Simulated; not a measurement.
# Simulated STM of Nb(100)-(2x1) missing row, part 2 of 3

Wanted: filled- and empty-state images of Nb(100)-(2x1) missing row.

Plane-wave DFT, PBE, built-in PAW (the session's first sound run).

So far, work function, upper face (eV): step 2 (relaxation) 3.58.

### 3. Images and spectra

This step: plane-wave DFT, PBE, built-in PAW; Tersoff-Hamann images.

In the Tersoff-Hamann model the current follows the density of the states between the Fermi level and the bias, at the tip's place. That density is a faint tail, so the mesh is dense, empty bands are added and converged tightly, and narrow windows give the spectrum.

Input file input.yaml:

```yaml
crystal:
  lattice:
    - [6.6, 0.0, 0.0]
    - [0.0, 3.3, 0.0]
    - [0.0, 0.0, 23.6]
  atoms:
    - { symbol: Nb, position: [0.0, 0.0, 0.3601694915] }
    - { symbol: Nb, position: [0.5, 0.0, 0.3601694915] }
    - { symbol: Nb, position: [0.25, 0.5, 0.4300847458] }
    - { symbol: Nb, position: [0.75, 0.5, 0.4300847458] }
    - { symbol: Nb, position: [0.0, 0.0, 0.4969611227] }
    - { symbol: Nb, position: [0.5, 0.0, 0.4995465248] }
    - { symbol: Nb, position: [0.2426331025, 0.5, 0.5704240289] }
    - { symbol: Nb, position: [0.7573668975, 0.5, 0.5704240289] }
    - { symbol: Nb, position: [0.0, 0.0, 0.6274865278] }
kpoints:
  mp_grid: { grid: [10, 18, 1] }
hamiltonian:
  xc: pbe
scf:
  occupations: { method: fermi_dirac, width: 0.05 }
  convergence: { dr2_threshold: 1.0e-09 }
  n_extra_bands: 20
efield:
  axis: 3
  dipole_correction: true
  ramp_position: 0.97
  ramp_width: 0.06
output:
  band_densities:
    - { e_range: [-0.05, 0] }
    - { e_range: [-0.4, 0] }
    - { e_range: [-1.2, 0] }
    - { e_range: [0, 0.05] }
    - { e_range: [0, 0.4] }
    - { e_range: [0, 1.2] }
    - { e_range: [-2.0, -1.8] }
    - { e_range: [-1.8, -1.6] }
    - { e_range: [-1.6, -1.4] }
    - { e_range: [-1.4, -1.2] }
    - { e_range: [-1.2, -1.0] }
    - { e_range: [-1.0, -0.8] }
    - { e_range: [-0.8, -0.6] }
    - { e_range: [-0.6, -0.4] }
    - { e_range: [-0.4, -0.2] }
    - { e_range: [-0.2, 0.0] }
    - { e_range: [0.0, 0.2] }
    - { e_range: [0.2, 0.4] }
    - { e_range: [0.4, 0.6] }
    - { e_range: [0.6, 0.8] }
    - { e_range: [0.8, 1.0] }
    - { e_range: [1.0, 1.2] }
    - { e_range: [1.2, 1.4] }
    - { e_range: [1.4, 1.6] }
    - { e_range: [1.6, 1.8] }
    - { e_range: [1.8, 2.0] }
  band_residual_tolerance: 0.0001
  dos: { projected: true, e_range: [-5, 4] }
  write_potential: true
  write_density: true
  volumetric_format: npy
```

Run with:

```
$ dft run input.yaml --threads 2 --pin off --max-ram 3072MiB --backend cpu --events-out ev --progress --plain --runs-dir out
```

Numbers of over 12 decimals in the logs are rounded to 6 here.

What it wrote:

```text
[...]
Crystal: 9 atoms, lattice volume = 514.008 Å³
Basis set: ecut = 420 eV, 10107 PW (Γ)
Bands: 79, of which v1, the nominal top of the filled ones, is band 59 counted from 1 (58 counted from 0)
Symmetry: 4 space group operations
[...]
k-points: 60 of 180
[...]
SCF iter   1: F=—  HF=-40963.813894 eV  |F-HF|=—  |Δ(HF+E_count)|=         —  Δρ=7.55e-3  dr2=4.62e0  ethr=1.77e-3  p=0.011 e·Å  D=3.84e-3 V/Å  ΔV_dip=-0.09 eV  dr2_dipole=1.22e0  V_vac-E_F(+/−)=3.89/3.98 eV  ⟨swp⟩=9.1  Hψ=21697  notcnv=0  defer=121
[...]
SCF iter  11: F=-40963.683636 eV  HF=-40963.683636 eV  |F-HF|=4.37e-11  |Δ(HF+E_count)|=   1.47e-9  Δρ=2.06e-7  dr2=5.17e-10  ethr=1.00e-12  p=0.019 e·Å  D=6.51e-3 V/Å  ΔV_dip=-0.15 eV  dr2_dipole=3.96e-11  V_vac-E_F(+/−)=3.55/3.71 eV  ⟨swp⟩=17.4  Hψ=21232  notcnv=0
SCF 1 converged in 11 iterations: F = -40963.683636 eV  dr2 = 5.17e-10
[...]
NSCF: frozen V_eff on 13 k-points
efield: sawtooth ramp at fractional position 0.9700 (kept from the solve that this one continues, or follows in the run), width 0.0600; the density the first Hamiltonian is built on has a dipole p = 0.019 e·Å; the dipole correction subtracts the counter field D = 6.51e-3 V/Å, which shifts the + side's vacuum level by -0.15 eV against the − side's; the planar-averaged density in the ramp window peaks in size at 6.8e-7 e/Å³
[...]
SCF converged after 11 iterations
Free energy (F): -40963.683636 eV
[...]
Internal energy: -40963.584629 eV  (E = F + TS)
E sigma→0 (E₀):  -40963.634133 eV
Entropy (-TS):   -0.099006 eV (-11.001 meV/atom)
Fermi energy:    3.302301 eV
Dipole field:    D = 0.006509 V/Å  (p = 0.018489 e·Å, saw-weighted, corrected)
Work function:   Φ+ = 3.5523 eV   Φ− = 3.7059 eV
[...]
--- Band table (eV; the first three rows and the last of 60) ---
  k-point 0: bands = [... 55 lower, 3.2548, 3.3983, 3.4602, 3.4655, 3.4805, 3.7168, 3.7549, 3.7695, ... 16 higher]
  k-point 1: bands = [... 55 lower, 3.3026, 3.3635, 3.4386, 3.4872, 3.4895, 3.5583, 3.8353, 3.8572, ... 16 higher]
  k-point 2: bands = [... 55 lower, 3.1694, 3.3082, 3.3133, 3.5067, 3.6193, 3.7361, 3.8674, 3.9694, ... 16 higher]
  k-point 59: bands = [... 55 lower, 2.9146, 3.0659, 3.2539, 3.3748, 3.4182, 3.5849, 3.6199, 4.1343, ... 16 higher]
--- Band densities, each state counted as filled ---
  window                                       electrons  max residual (eV)  cut levels
  e_range: [-0.05, 0]                           0.500000             3.7e-6           0
  e_range: [-0.4, 0]                            4.444444             4.1e-6           0
  e_range: [-1.2, 0]                           14.566667             4.1e-6           0
  e_range: [0, 0.05]                            0.555556             5.0e-6           0
  e_range: [0, 0.4]                             5.300000             1.5e-5           0
  e_range: [0, 1.2]                            13.600000             4.6e-5           0
  e_range: [-2, -1.8]                           2.477778             3.0e-6           0
  e_range: [-1.8, -1.6]                         2.866667             3.3e-6           0
  e_range: [-1.6, -1.4]                         3.822222             3.2e-6           0
  e_range: [-1.4, -1.2]                         2.900000             2.3e-6           0
  e_range: [-1.2, -1]                           2.544444             2.6e-6           0
  e_range: [-1, -0.8]                           2.277778             2.6e-6           0
  e_range: [-0.8, -0.6]                         2.566667             3.0e-6           0
  e_range: [-0.6, -0.4]                         2.733333             3.3e-6           0
  e_range: [-0.4, -0.2]                         2.222222             3.4e-6           0
  e_range: [-0.2, 0]                            2.222222             4.1e-6           0
  e_range: [0, 0.2]                             2.811111             1.0e-5           0
  e_range: [0.2, 0.4]                           2.488889             1.5e-5           0
  e_range: [0.4, 0.6]                           2.622222             4.6e-5           0
  e_range: [0.6, 0.8]                           1.977778             3.3e-5           0
  e_range: [0.8, 1]                             2.033333             4.4e-5           0
  e_range: [1, 1.2]                             1.666667             3.5e-5           0
  e_range: [1.2, 1.4]                           1.533333             3.3e-5           0
  e_range: [1.4, 1.6]                           2.422222             3.3e-5           0
  e_range: [1.6, 1.8]                           1.333333             3.3e-5           0
  e_range: [1.8, 2]                             2.855556             3.5e-5           0
```

The job ended after 7.7 min (2 threads of Arm Neoverse N1, shared host; peak memory 2.5 GiB).

In the SCF lines HF is the Harris–Foulkes energy and dr2 the Hartree energy of the density residual, in eV; the loop may stop once dr2 is under the threshold and the program's other checks hold. Hψ counts applications of the Hamiltonian.

This step gave:

- energy at zero smearing: -40963.6341 eV
- work function, upper face: 3.552 eV
- work function, lower face: 3.706 eV
- dipole along the normal: 0.01849 e·Å
- decay constant at -0.05 V: 0.9832 Å⁻¹
- decay constant at -0.4 V: 1.014 Å⁻¹
- decay constant at -1.2 V: 1.050 Å⁻¹
- decay constant at +0.05 V: 1.035 Å⁻¹
- decay constant at +0.4 V: 0.9304 Å⁻¹
- decay constant at +1.2 V: 0.8793 Å⁻¹
- step between the vacuum levels: -0.1536 eV

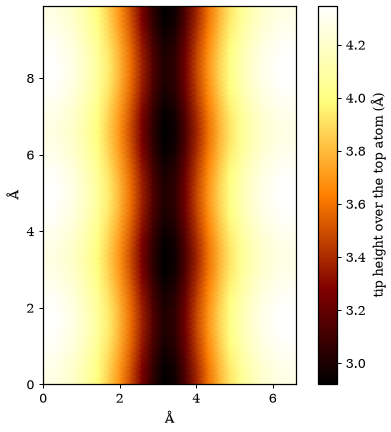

Tip height over the top atom over a1 and a2. Constant current at the density 3.945e-06 e/Å^3, sample bias +0.05 V. The cell is repeated, with its origin at the lower left corner.

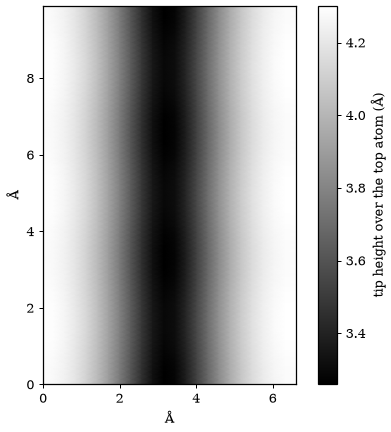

Tip height over the top atom over a1 and a2. Constant current at the density 6.287e-05 e/Å^3, sample bias +0.4 V. The cell is repeated, with its origin at the lower left corner.

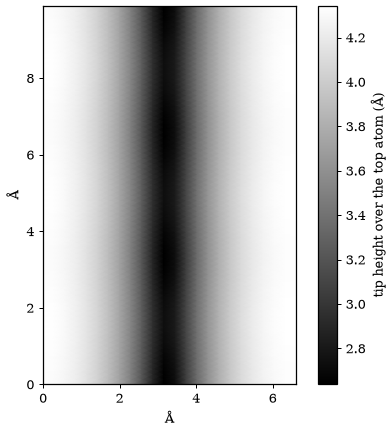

Tip height over the top atom over a1 and a2. Constant current at the density 5.773e-06 e/Å^3, sample bias -0.05 V. The cell is repeated, with its origin at the lower left corner.

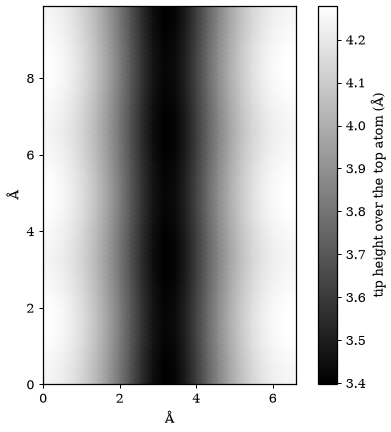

Tip height over the top atom over a1 and a2. Constant current at the density 4.875e-05 e/Å^3, sample bias -1.2 V. The cell is repeated, with its origin at the lower left corner.

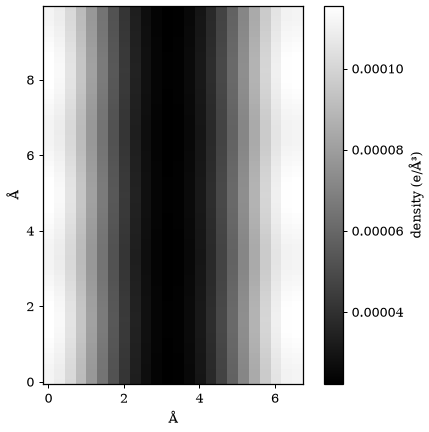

Density over a1 and a2. Constant height 4 Å over the top atom, sample bias +0.4 V. The cell is repeated, with its origin at the lower left corner.

Local density of states 4 A over the top atom against energy, zero at the Fermi level; values in e/(Å³ eV):

```tsv
energy (eV)	mean over the cell	over Nb (atom 9)
-1.90	2.4e-5	4.4e-5
-1.70	1.5e-5	2.3e-5
-1.50	9.4e-6	9.8e-6
-1.30	1.5e-5	1.2e-5
-1.10	2.3e-5	2.2e-5
-0.90	1.7e-5	1.6e-5
-0.70	1.4e-5	2.2e-5
-0.50	2.3e-5	3.9e-5
-0.30	8.4e-5	1.6e-4
-0.10	8.4e-5	1.5e-4
-0.03	1.2e-4	2.3e-4
0.03	7.9e-5	1.4e-4
0.10	2.2e-4	3.9e-4
0.30	9.7e-5	1.6e-4
0.50	9.6e-5	1.4e-4
0.70	1.5e-4	1.9e-4
0.90	2.2e-4	2.9e-4
1.10	4.9e-4	9.1e-4
1.30	0.00101	0.00195
1.50	0.00130	0.00252
1.70	2.9e-4	6.2e-4
1.90	5.4e-4	0.00117
```

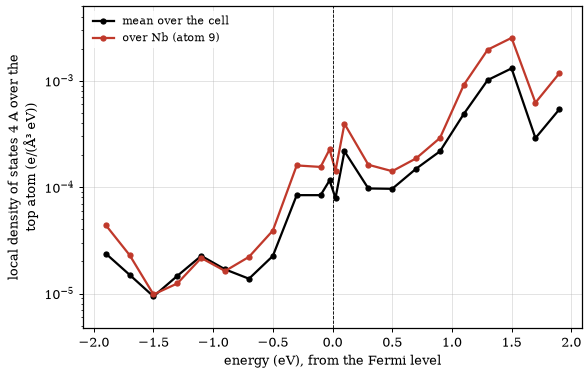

Local density of states 4 A over the top atom, plotted against energy.

States from 0 to 1.2 eV. Planar mean of the window's density against height over the top atom:

```tsv
height over the top atom (Å)	planar mean of the window's density (e/Å³)
1.50	0.0142
1.75	0.0101
2.00	0.00701
2.25	0.00477
2.50	0.00321
2.75	0.00213
3.00	0.00141
3.25	9.3e-4
3.50	6.0e-4
3.75	3.9e-4
4.00	2.5e-4
4.25	1.6e-4
4.50	1.0e-4
4.75	6.6e-5
5.00	4.2e-5
5.25	2.7e-5
5.50	1.7e-5
5.75	1.1e-5
6.00	6.7e-6
6.25	4.2e-6
6.50	2.7e-6
6.75	1.7e-6
7.00	1.1e-6
```

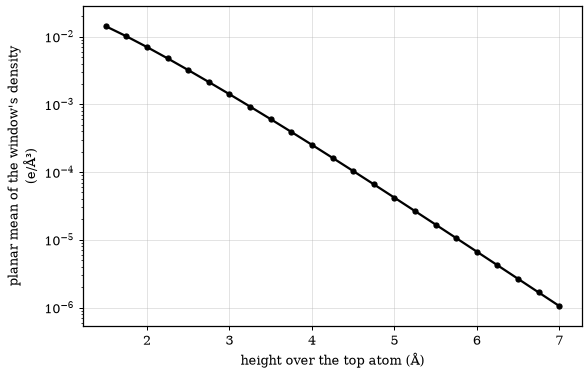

Planar mean of the window's density against height over the top atom.

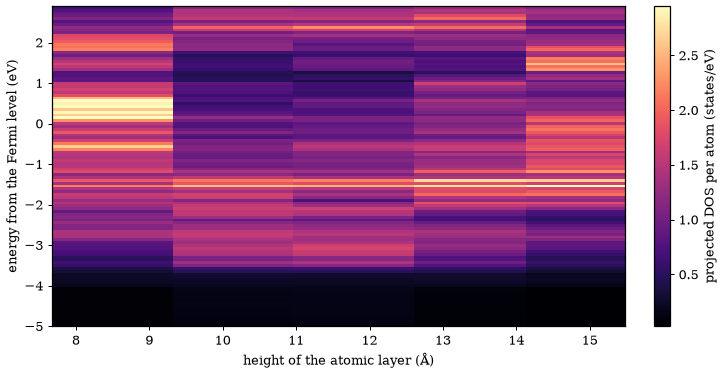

Projected DOS per atom over height of the atomic layer and energy from the Fermi level. Layers: Nb2 Nb2 Nb2 Nb2 Nb from below.

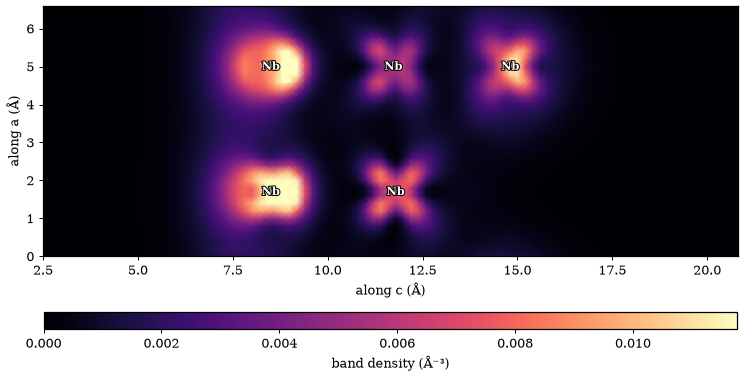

Band density in the ca plane at fractional y = 0.000, with atoms of Nb within 0.2 Å of it. The map starts off the cell's origin, so that atoms lie inside it. The far vacuum is left out of the map.

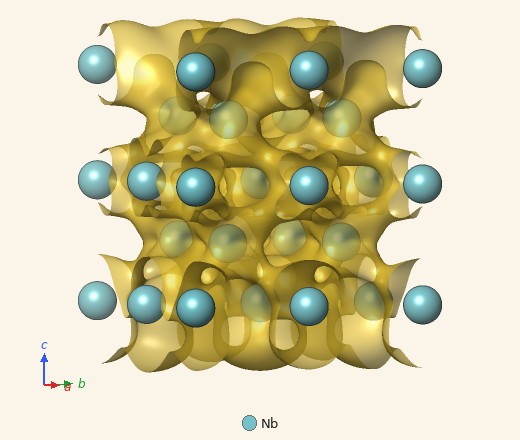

Surface of band density = 0.0019 Å⁻³, which holds about 70 % of the integral of its size. 1×2×1 cells are drawn.

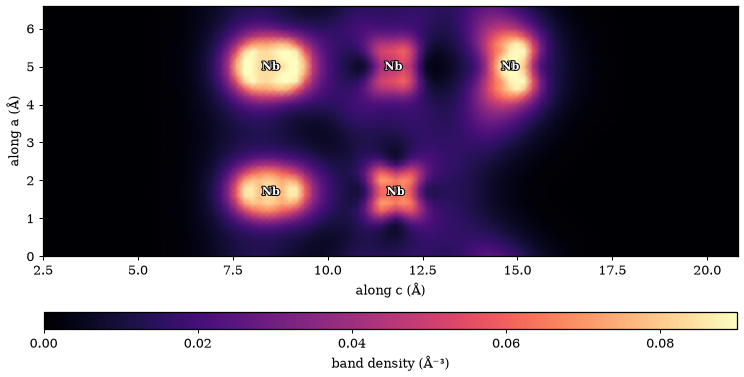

Band density in the ca plane at fractional y = 0.000, with atoms of Nb within 0.2 Å of it. The map starts off the cell's origin, so that atoms lie inside it. The far vacuum is left out of the map.

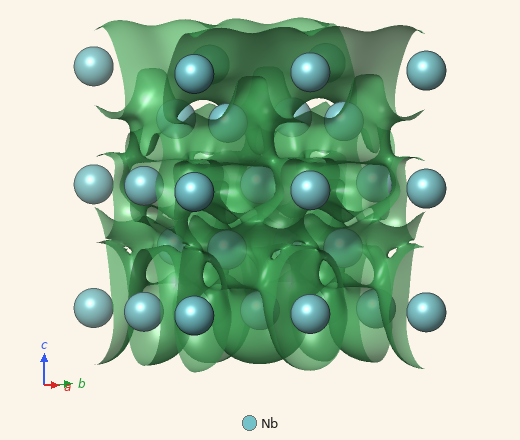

Surface of band density = 0.017 Å⁻³, which holds about 70 % of the integral of its size. 1×2×1 cells are drawn.

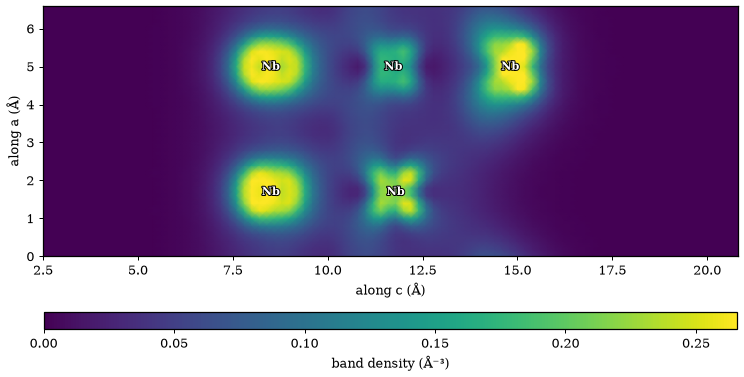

Band density in the ca plane at fractional y = 0.000, with atoms of Nb within 0.2 Å of it. The map starts off the cell's origin, so that atoms lie inside it. The far vacuum is left out of the map.

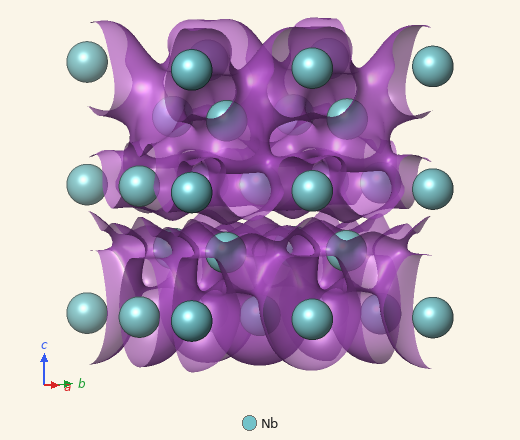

Surface of band density = 0.059 Å⁻³, which holds about 70 % of the integral of its size. 1×2×1 cells are drawn.

By hand: a state at energy E under a flat barrier decays with κ = 0.512 √(barrier in eV) Å⁻¹. For the window at +0.05 V the mean barrier is 3.55 − (+0.03) = 3.53 eV, so κ = 0.96 Å⁻¹ for states at the zone centre; the fit gives 1.03 Å⁻¹. It is larger, as for states with momentum along the surface, which decay faster.

Over the biases and setpoints the corrugation runs from 0.88 to 1.7 Å.

(Continued in part 3 of 3.)

[Logs are printed without paths, hosts, clocks, repeated set-up lines and the standing remarks that a program may print on its own settings, such as how far it seeks lower states.]

[Hosts, paths, dates, database ids (printed as entryN), source tags and the programs' standing remarks are cut or masked in the printed files.]
